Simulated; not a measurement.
## SrO(001) slab, 2 layers: phonon inputs changed

Which inputs matter for the phonons of SrO(001) slab, 2 layers, and which break the run?

Main program and level: unnamed code; DFT PBEsol, scalar-relativistic, plane waves, PAW.

**1. Starting point**

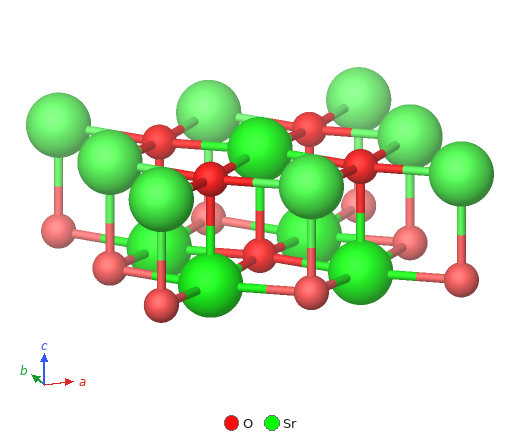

The starting structure, seen slightly off an axis (oxygen red, strontium green). Some periodic images of atoms are drawn too.

The cell holds 4 atoms: 2 O and 2 Sr. Cell: a = 3.535 Å, b = 3.535 Å, c = 28.960 Å, α = 90.0°, β = 90.0°, γ = 90.0°. Vacuum lies along c.

**2. Linear response at the zone centre**

The cell comes from relaxations at this level that are not shown. The zone centre comes first: it holds the modes that light can see, as far as symmetry allows. The response to a homogeneous field gives the Born charges and the dielectric tensor.

The input, input.yaml:

```yaml
crystal:
  lattice:
    - [2.4997212407, 2.4997212407, 0.0]
    - [-2.4997212407, 2.4997212407, 0.0]
    - [0.0, 0.0, 28.95997136]
  atoms:
    - { symbol: O, position: [0.5, 0.5, 0.2288282872] }
    - { symbol: O, position: [0.0, 0.0, 0.3091556702] }
    - { symbol: Sr, position: [0.0, 0.0, 0.225048179] }
    - { symbol: Sr, position: [0.5, 0.5, 0.3129357785] }
  periodic: [true, true, false]
kpoints:
  mp_grid: { grid: [8, 8, 1] }
hamiltonian:
  xc: pbesol
scf:
  occupations: { method: fixed }
output:
  eigenvalues: true
phonons:
  method: dfpt
  dielectric: true
```

On the command line:

```bash
> dft run input.yaml --threads 8 --pin off --max-ram 14336MiB --backend cpu --events-out ev --progress --plain --runs-dir out
```

Numbers of over 12 decimals in the logs are rounded to 6 here.

The log of the run:

```text
Warning: phonons.dielectric: true without phonons.rigid_motions: the static dielectric tensor ε⁰ will be withheld (ε∞, Z* and the rows of modes are given); for a crystal or a slab, whose only rigid motions are the translations, set phonons.rigid_motions: translations
Warning: crystal.symmetry: narrowed to the stabiliser of the run's FFT grids — unitary ops 16 → 8. A phonons.method: dfpt run fills in the rows of the dynamical matrix that it does not solve by its symmetry operations, which is exact only for operations that map its FFT grids onto themselves: filled in by any other, the frequencies could depend on the order in which like atoms are typed, or, by more than the grids' own error, on where the crystal sits among the grids' points. Excluded: 8 operations. The run can therefore solve more perturbations, solve them on more k-points, or both, and cost more. [rest of the remark cut]
Engine: dft, aarch64-unknown-linux-gnu
Pseudopotentials: kind: paw
Pseudopotential: O, paw, valence charge 6, recommended cutoff 420 eV (normal), O.paw
Pseudopotential: Sr, paw, valence charge 10, recommended cutoff 420 eV (normal), Sr.paw
Functional definition: PBEsol
  exchange = pbesol_x
  correlation = pbesol_c
Crystal: 4 atoms, lattice volume = 361.919 Å³
Basis set: ecut = 420 eV, 7013 PW (Γ), exchange–correlation on 48×48×400 points (8 copies of the dense FFT grid, shifted against one another)
Bands: 20, of which v1, the nominal top of the filled ones, is band 16 counted from 1 (15 counted from 0)
Symmetry: 16 space group operations
k-points: 21 of 64 (irreducible under 2 space group operations, time reversal used)
Non-local potential: O, projectors of the file, l = 0: 2, l = 1: 2, l = 2: 1
Non-local potential: Sr, projectors of the file, l = 0: 3, l = 1: 2, l = 2: 2
PAW form: soft (Blöchl's): semilocal exchange-correlation on the pseudo side does not see the compensation charge
PAW frozen core: O, regenerated for the run's functional, and the local potential with it (the file was generated under x = pbe(κ = 0.804, μ = 0.219515), c = pbe(β = 0.066725))
PAW frozen core: Sr, regenerated for the run's functional, and the local potential with it (the file was generated under x = pbe(κ = 0.804, μ = 0.219515), c = pbe(β = 0.066725))
PAW one-centre angular grid: O, 110 points (default); XC on 64 Gauss nodes
PAW one-centre angular grid: Sr, 110 points (default); XC on 64 Gauss nodes
Initial density: superposition of atomic densities (neutral atoms: chi_scale 0, normalization atom), corrected by the library's trained network
Initial wavefunctions: pseudopotential atomic-orbital guess
Functional: x = pbesol(κ = 0.804, μ = 0.123457), c = pbesol(β = 0.046)
SCF iter   1: F=—  HF=-8111.427562 eV  |F-HF|=—  |Δ(HF+E_count)|=         —  Δρ=5.54e-3  dr2=1.01e-1  ethr=1.77e-3  ⟨swp⟩=8.3  Hψ=2733  notcnv=0  defer=40
preconditioner: auto → Resta (q_TF=auto, 1.821 Å⁻¹)  ε∞=1.6  [insulator: Δε(μ)=2.052 eV  Ē_g=13.193 eV  n_scr=28 (ndim 8)  ℏωp=10.3 eV  f_vac=0.772  ε∞_Penn≈1.6  vacuum switching on, ρ_ref=1.3e-2 e/Å³]
SCF iter   2: F=—  HF=-8111.420985 eV  |F-HF|=—  |Δ(HF+E_count)|=   6.58e-3  Δρ=4.40e-3  dr2=6.35e-2  ethr=3.15e-4  ⟨swp⟩=3.4  Hψ=1024  notcnv=0  defer=44
SCF iter   3: F=—  HF=-8111.407043 eV  |F-HF|=—  |Δ(HF+E_count)|=   1.39e-2  Δρ=4.16e-4  dr2=6.32e-4  ethr=1.98e-4  ⟨swp⟩=3.0  Hψ=732  notcnv=0  defer=41
SCF iter   4: F=—  HF=-8111.407654 eV  |F-HF|=—  |Δ(HF+E_count)|=   6.11e-4  Δρ=1.44e-4  dr2=7.91e-5  ethr=1.98e-6  ⟨swp⟩=5.8  Hψ=1185  notcnv=0  defer=42
SCF iter   5: F=—  HF=-8111.407703 eV  |F-HF|=—  |Δ(HF+E_count)|=   4.97e-5  Δρ=3.77e-5  dr2=5.29e-6  ethr=2.47e-7  ⟨swp⟩=4.2  Hψ=829  notcnv=0  defer=42
SCF iter   6: F=—  HF=-8111.407703 eV  |F-HF|=—  |Δ(HF+E_count)|=   2.56e-8  Δρ=1.33e-5  dr2=6.42e-7  ethr=1.65e-8  ⟨swp⟩=3.0  Hψ=929  notcnv=0  defer=42
SCF iter   7: F=—  HF=-8111.407651 eV  |F-HF|=—  |Δ(HF+E_count)|=   5.20e-5  Δρ=1.46e-6  dr2=8.77e-9  ethr=2.00e-9  ⟨swp⟩=3.6  Hψ=1003  notcnv=0  defer=42
SCF iter   8: F=—  HF=-8111.407651 eV  |F-HF|=—  |Δ(HF+E_count)|=   1.17e-9  Δρ=4.67e-7  dr2=8.80e-10  ethr=2.74e-11  ⟨swp⟩=3.0  Hψ=901  notcnv=0  defer=42
SCF iter   9: F=-8111.407651 eV  HF=-8111.407651 eV  |F-HF|=2.27e-11  |Δ(HF+E_count)|=  1.79e-10  Δρ=6.96e-8  dr2=2.16e-11  ethr=1.00e-12  ⟨swp⟩=24.0  Hψ=5488  notcnv=0
SCF 1 converged in 9 iterations: F = -8111.407651 eV  dr2 = 2.16e-11
  greatest PAW one-centre occupation: 0.987 electrons in one spin orbital (limit 2), on the Sr atom at site 3 (counted from 0), in its partial waves of l = 0
DFPT response loops at Γ: preconditioner auto → none (the input reference at scf.mixing.eps_inf says where Resta's filter doesn't serve); β = 0.50; Broyden in place of MSR1
── the response to a field inside a basis, on 8×8×1 k-points: an SCF that follows is theirs, and a resumed run solves both again ──
Bands: 17, of which v1, the nominal top of the filled ones, is band 16 counted from 1 (15 counted from 0)
k-points: 10 of 64 (irreducible under 8 space group operations)
Initial density: handed on by an earlier stage of this run
Initial wavefunctions: pseudopotential atomic-orbital guess (no wavefunctions were taken with the density)
Eigensolver: Dense (10 Hₖ)
SCF iter   1: F=—  HF=-8111.406844 eV  |F-HF|=—  |Δ(HF+E_count)|=         —  Δρ=1.48e-4  dr2=1.85e-5  ethr=1.00e-1
preconditioner: auto → Resta (q_TF=auto, 1.821 Å⁻¹)  ε∞=1.7  [insulator: Δε(μ)=2.304 eV  Ē_g=12.463 eV  n_scr=28 (ndim 8)  ℏωp=10.3 eV  f_vac=0.773  ε∞_Penn≈1.7  vacuum switching on, ρ_ref=1.1e-2 e/Å³]
SCF iter   2: F=—  HF=-8111.406845 eV  |F-HF|=—  |Δ(HF+E_count)|=   1.37e-6  Δρ=6.81e-5  dr2=1.13e-5  ethr=5.78e-8
SCF iter   3: F=—  HF=-8111.406845 eV  |F-HF|=—  |Δ(HF+E_count)|=   4.00e-8  Δρ=4.64e-5  dr2=3.02e-6  ethr=3.52e-8
SCF iter   4: F=-8111.406845 eV  HF=-8111.406845 eV  |F-HF|=1.22e-8  |Δ(HF+E_count)|=   1.22e-7  Δρ=3.13e-6  dr2=1.78e-8  ethr=9.43e-9
SCF 1 converged in 4 iterations: F = -8111.406845 eV  dr2 = 1.78e-8
  greatest PAW one-centre occupation: 0.987 electrons in one spin orbital (limit 2), on the Sr atom at site 2 (counted from 0), in its partial waves of l = 0
DFPT response loops at Γ: mixed as the last ones told, above
SCF converged after 9 iterations
Free energy (F): -8111.407651 eV
Harris-Foulkes:  -8111.407651 eV  (|F-HF|=2.27e-11)
Internal energy: -8111.407651 eV  (E = F + TS)
E sigma→0 (E₀):  -8111.407651 eV
Fermi energy:    -3.316224 eV
--- Per-component energies (eV) ---
  E_band       = -478.980496
  E_kinetic    = 844.396574
  E_local      = -44234.926483  (includes V_loc(G=0)·N_el)
  E_nonlocal   = 503.463087
  E_hartree    = 21538.199893
  E_xc         = -492.589886
  E_vxc        = -514.695889  (∫ρ·V_xc dr)
  E_paw        = -5592.853426  (= ΣΔE_a)
  E_vpaw       = -153.622354  (= ΣTr[D̂ρ^β])
  E_aug_tail   = 0.004801  (compensation charges beyond the density's cutoff)
  E_ewald      = 19322.558519
  E_core_change = 0.339271  (= ΣΔE_core)
  E_smearing   = -0.000000  (= −TS)
  E_closure    = 0.000000  (closes the sum)
  Σ components = -8111.407651   (vs F -8111.407651, Δ=0.00e0)
--- Band table (eV; the first three rows and the last of 21) ---
  k-point 0: bands = [... 12 lower, -3.4511, -3.4511, -3.3162, -3.3162, -1.1519 (-1.1521°), -0.6235 (-0.6255°), 0.2892, 0.3552]
  k-point 1: bands = [... 12 lower, -3.6903, -3.6902, -3.6272, -3.5221, -0.9393 (-0.9396°), -0.4574 (-0.4593°), 0.5534, 0.7006]
  k-point 2: bands = [... 12 lower, -4.2124, -4.0246, -4.0092, -3.9730, -0.3795 (-0.3797°), 0.0385 (0.0372°), 1.1225, 1.2431]
  k-point 20: bands = [... 12 lower, -3.7822, -3.7822, -3.3912, -3.3912, 0.9260, 0.9260, 2.9962, 2.9962]
  ° read free of the cell's end (the report's vacuum.weakly_bound_levels)
--- Phonons (Γ-DFPT): 8 representative perturbations + reference, on 21 of 64 k-points (Σ response iterations 35) ---
  ASR residual: 2.531e-4 → 0.000e0 eV/Å²; symmetrization residual: 4.096e-6 eV/Å²
  The last average, over the group as it would stand without the narrowing to the FFT grids, took up to 8.684e-6 eV/Å² of the zone centre's force constants
  ASR residual per site (eV/Å²): 1.35e-4 1.80e-4 2.53e-4 2.48e-4
  Γ frequencies (cm⁻¹): 0.00 0.00 0.00 107.76 107.76 176.69 249.53 249.53 259.04 259.04 309.23 413.10
  ε∞ (high-frequency dielectric tensor):
        1.558196    -0.000000     0.000000
       -0.000000     1.558196    -0.000000
        0.000000    -0.000000     1.168564
  α∞ (the layer's polarisability for a field applied outside it; Å, Gaussian; ε∞ is over the cell's 28.960 Å):
        1.286397    -0.000000     0.000000
       -0.000000     1.286397    -0.000000
        0.000000    -0.000000     0.388466
  ε⁰ (static dielectric tensor): not given — the deck does not say what the cell's rigid motions are, and on a molecule in a box or a wire the rigid rotations would enter the sum over the modes at Γ. For a crystal or a slab, whose only rigid motions are the translations, set phonons.rigid_motions: translations.
  Born effective charges Z* (e; rows j = field, columns β = displacement):
    site 0:
        -2.51689    0.00000   -0.00000
         0.00000   -2.51689   -0.00000
        -0.00000    0.00000   -0.51104
    site 1:
        -2.51689   -0.00000    0.00000
         0.00000   -2.51689    0.00000
         0.00000    0.00000   -0.51104
    site 2:
         2.51689   -0.00000   -0.00000
        -0.00000    2.51689   -0.00000
        -0.00000   -0.00000    0.51104
    site 3:
         2.51689   -0.00000    0.00000
        -0.00000    2.51689    0.00000
         0.00000    0.00000    0.51104
  Z* charge neutrality: 1.194e-3 e pre-enforcement
  solved inside a basis spanned on kpoints, on 8×8×1 k-points, its susceptibility summed on 12×12×1: ε∞ is read to err by 3.3e-3, Z* by 1.2e-2 e (field_mesh: kpoints solves on kpoints); Z* is corrected for what the basis lacks
  optical modes at Γ without the LO–TO term, one row a degenerate level:
      ω (cm⁻¹)  modes    IR ((D/Å)²/amu)
        107.76      2             0.0000
        176.69      1             0.0000
        249.53      2            43.2109
        259.04      2             0.0000
        309.23      1             0.0000
        413.10      1             0.8907
```

It took 34 s on 8 threads of Arm Neoverse V1, shared host; peak memory 1.2 GiB; 4 min of CPU time.

This step gave:

```yaml
gap_on_the_k_mesh: 2.164 eV
sum_rule_residual_before_enforcement: 2.53e-4 eV/Å²
miss_of_the_charge_sum_rule: 0.001194 e
estimated_error_of_the_dielectric_tensor: 0.003286
estimated_error_of_the_born_charges: 0.01215 e
point_group: 4/mmm
area_per_atom: 3.124 Å²
highest_optical_mode_at_the_zone_centre_no_lo_to_term: 413.1 cm⁻¹
lowest_optical_zone_centre_mode: 107.8 cm⁻¹
largest_born_charge_third_of_the_trace: -1.848 e
```

Without the LO-TO term. Patterns of degenerate modes are one choice out of their space. Modes at Γ, with each element's share of the kinetic energy:

```tsv
mode	frequency (cm⁻¹)	symmetry	O %	Sr %
1	0.0	acoustic	15	85
2	0.0	acoustic	15	85
3	0.0	acoustic	15	85
4	107.8	Eg	8	92
5	107.8	Eg	8	92
6	176.7	A1g	2	98
7	249.5	Eu	85	15
8	249.5	Eu	85	15
9	259.0	Eg	92	8
10	259.0	Eg	92	8
11	309.2	A1g	98	2
12	413.1	A2u	85	15
```

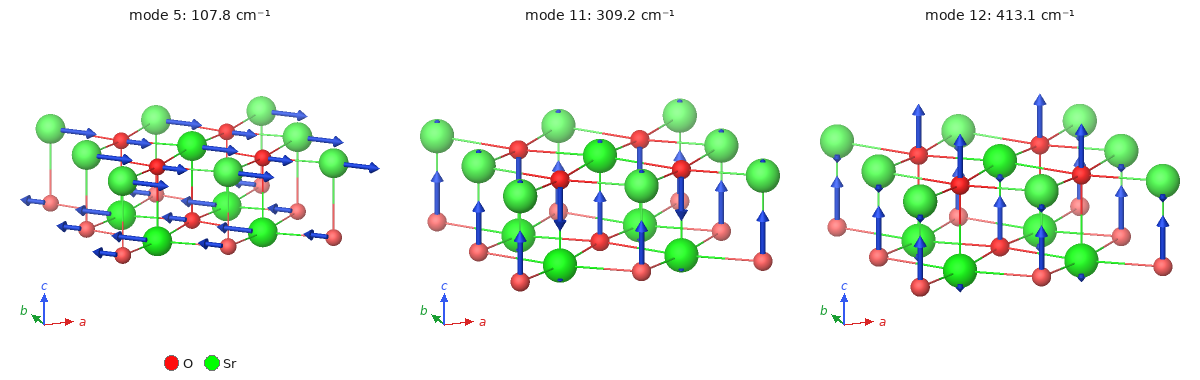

Displacement patterns of modes 5, 11 and 12 at Γ; arrows are exaggerated. Some periodic images of atoms are drawn too.

Before it was imposed, the acoustic sum rule was missed by 2.5e-4 eV/Å² and the charge sum rule by 0.0012 e. Small misses are needed for a sound result but don't prove that mesh and cutoff are converged. The lowest optical mode is real, 108 cm⁻¹.

**3. Phonons on a q mesh**

Stability and thermal properties need the whole zone. Linear response on a 4×4×1 q mesh gives force constants as far as a supercell of that size would, and the tensors from the zone-centre run are typed in so that the long-range dipole term is interpolated apart.

input.yaml, the sections that differ from step 2:

```yaml
phonons:
  method: dfpt
  qmesh: [4, 4, 1]
  temperatures: { t_max: 1000, t_step: 50 }
  qpath:
    path: [[0.0, 0.0, 0.0], [0.0, 0.5, 0.0], [0.5, 0.5, 0.0], [0.0, 0.0, 0.0]]
    npoints: 10
  isolated: true
  non_analytic_term:
    high_frequency_dielectric_tensor: [[1.5582, 0.0, 0.0], [0.0, 1.5582, 0.0], [0.0, 0.0, 1.1686]]
    born_effective_charges:
      - { species: O, tensor: [[-2.5169, 0.0, 0.0], [0.0, -2.5169, 0.0], [0.0, 0.0, -0.511]] }
      - { species: O, tensor: [[-2.5169, 0.0, 0.0], [0.0, -2.5169, 0.0], [0.0, 0.0, -0.511]] }
      - { species: Sr, tensor: [[2.5169, 0.0, 0.0], [0.0, 2.5169, 0.0], [0.0, 0.0, 0.511]] }
      - { species: Sr, tensor: [[2.5169, 0.0, 0.0], [0.0, 2.5169, 0.0], [0.0, 0.0, 0.511]] }
    source: "zone-centre run at this cell"
# crystal, kpoints, hamiltonian, scf, output: as in step 2
```

The log of the run:

```text
Warning: phonons: the dynamical matrix that this run interpolates holds no multipole term above the dipole-dipole one, and a site of this crystal is no centre of inversion, so its interpolated transverse optical and acoustic branches and sound speeds can stay off near Gamma, and the density of states and the thermodynamics with them. What a run solves at a wave vector of phonons.qpoints, Gamma apart, where the deck admits one, is free of this, and under fd what a larger phonons.supercell samples
[...]
Crystal: 4 atoms, lattice volume = 361.919 Å³
Basis set: ecut = 420 eV, 7013 PW (Γ), exchange–correlation on 48×48×400 points (8 copies of the dense FFT grid, shifted against one another)
Bands: 20, of which v1, the nominal top of the filled ones, is band 16 counted from 1 (15 counted from 0)
Symmetry: 16 space group operations
k-points: 15 of 64 (irreducible under 8 space group operations)
[...]
SCF iter   1: F=—  HF=-8111.427354 eV  |F-HF|=—  |Δ(HF+E_count)|=         —  Δρ=5.54e-3  dr2=1.00e-1  ethr=1.77e-3  ⟨swp⟩=8.4  Hψ=1942  notcnv=0  defer=28
[...]
SCF iter  10: F=-8111.407651 eV  HF=-8111.407651 eV  |F-HF|=4.55e-12  |Δ(HF+E_count)|=  3.64e-12  Δρ=1.23e-8  dr2=3.12e-13  ethr=1.00e-12  ⟨swp⟩=23.2  Hψ=3575  notcnv=0
SCF 1 converged in 10 iterations: F = -8111.407651 eV  dr2 = 3.12e-13
[...]
NSCF: frozen V_eff on 15 k-points
[...]
DFPT response loops at q = (0, 0, 0) (fractional): preconditioner auto → none (the input reference at scf.mixing.eps_inf says where Resta's filter doesn't serve); β = 0.50; Broyden in place of MSR1
[...]
SCF converged after 10 iterations
Free energy (F): -8111.407651 eV
[...]
Internal energy: -8111.407651 eV  (E = F + TS)
E sigma→0 (E₀):  -8111.407651 eV
Fermi energy:    -3.316224 eV
[...]
--- Band table (eV; the first three rows and the last of 15) ---
  k-point 0: bands = [... 12 lower, -3.4511, -3.4511, -3.3162, -3.3162, -1.1519 (-1.1521°), -0.6235 (-0.6255°), 0.2892, 0.3552]
  k-point 1: bands = [... 12 lower, -3.6903, -3.6902, -3.6272, -3.5221, -0.9393 (-0.9396°), -0.4574 (-0.4593°), 0.5534, 0.7006]
  k-point 2: bands = [... 12 lower, -4.2124, -4.0246, -4.0092, -3.9730, -0.3795 (-0.3797°), 0.0385 (0.0372°), 1.1225, 1.2431]
  k-point 14: bands = [... 12 lower, -3.7822, -3.7822, -3.3912, -3.3912, 0.9260, 0.9260, 2.9962, 2.9962]
  ° read free of the cell's end (the report's vacuum.weakly_bound_levels)
--- Phonons (Γ-DFPT): 8 representative perturbations + reference (Σ response iterations 37) ---
  ASR residual: 7.856e-5 → 0.000e0 eV/Å²; symmetrization residual: 2.828e-6 eV/Å²
[...]
ASR residual per site (eV/Å²): 2.99e-5 7.41e-5 7.86e-5 6.16e-5
[...]
--- Phonons (arbitrary-q DFPT): 6 irreducible q on the 4×4×1 mesh ---
  q = [0.0000, 0.0000, 0.0000] (star 1, of the zone-centre solve; hermiticity 5.94e-7, symmetrization 5.58e-14, taken by the last average 8.87e-7): -0.00 -0.00 0.00 107.76 107.76 176.69 249.53 249.53 259.04 259.04 309.23 413.10
  q = [0.0000, 0.2500, 0.0000] (star 4, 8 solved perturbations in 416 linear systems a pass and spin channel, the states on 64 of 64 k-point pairs; hermiticity 3.61e-7, symmetrization 2.21e-10, taken by the last average 1.11e-6): 50.41 76.30 115.04 125.51 173.26 176.29 263.95 276.39 282.23 284.05 413.82 450.53
[...]
q = [0.2500, 0.2500, 0.0000] (star 4, 12 solved perturbations on 36 of 64 k-point pairs; hermiticity 3.59e-7, symmetrization 1.95e-10, taken by the last average 8.31e-7): 64.36 107.35 135.83 159.46 163.84 181.03 261.27 268.57 272.84 295.12 391.18 420.42
[...]
sum rule: each row above includes the acoustic sum rule's correction from the zone centre's row sums; it moved no ω² by more than (1.12 cm⁻¹)²
  mesh force constants: q→R imaginary residual 2.21e-18; ASR residual 7.856e-5 → 0.000e0 eV/Å²; symmetrization residual 6.217e-15 eV/Å²
  interpolated dispersion: 31 rows × 12 modes
  density of states and harmonic sums: on the 20×20×1 q-mesh, interpolated from the force constants of a 4×4×1 supercell (with the dipole–dipole term of supplied tensors)
  largest difference from the sums on the solved wave vectors: F 5.19e-2 eV, S 6.75e-5 and C_V 1.54e-5 eV/K
  zero-point energy: 0.168067 eV/cell   skipped modes (ω ≤ 0): 3   left out of the sums: 6.25e-4 of the cell's modes: C_V's classical limit lies that fraction below 3 k_B per atom; for a crystal, a wire or a layer, F and S can be off by more, and a phonons.interpolated_qmesh denser along its periods is the remedy for the sampling
```

It took 3.1 min on 8 threads; peak memory 1.7 GiB; 23 min of CPU time.

This step gave:

```
sum-rule residual before enforcement                       : 7.86e-5 eV/Å²
lowest frequency on the path                               : 0 cm⁻¹
highest frequency on the path or at a solved wavevector    : 450.5 cm⁻¹
mean frequency                                             : 225.6 cm⁻¹
lowest mode on the q mesh (acoustic modes at Γ apart)      : 50.41 cm⁻¹
zero-point energy per atom                                 : 42.02 meV
heat capacity at 300 K                                     : 22.25 J/(mol atoms K)
vibrational entropy at 300 K                               : 27.98 J/(mol atoms K)
edges of the widest gap between branches, on path and mesh : 214.1, 249.5 cm⁻¹
```

Frequencies (cm⁻¹) solved at each irreducible wavevector; negative means imaginary. Frequencies by wavevector, by row:

```tsv
q in reciprocal lattice units	star	mode 1	mode 2	mode 3	mode 4	mode 10	mode 11	mode 12
0 0 0	1	0	0	0	107.8	259	309.2	413.1
0 0.25 0	4	50.4	76.3	115	125.5	284.1	413.8	450.5
0 -0.5 0	2	107.9	107.9	110.8	110.8	303.2	438.9	438.9
0.25 0.25 0	4	64.4	107.3	135.8	159.5	295.1	391.2	420.4
0.25 -0.5 0	4	105.6	105.6	140.9	140.9	299.2	383.4	383.4
-0.5 -0.5 0	1	105.1	105.1	148.5	148.5	280.1	316	316
```

Symmetry leaves 6 wavevectors to solve. The lowest mode among them, the acoustic zeros apart, lies at q = (0, 0.25, 0) and is real, 50.4 cm⁻¹.

[end of part 1 of 2]

[Logs are printed without paths, hosts, clocks, repeated set-up lines and the standing remarks that a program may print on its own settings, such as how far it seeks lower states.]

[Hosts, paths, dates, database ids (printed as entryN), source tags and the programs' standing remarks are cut or masked in the printed files.]
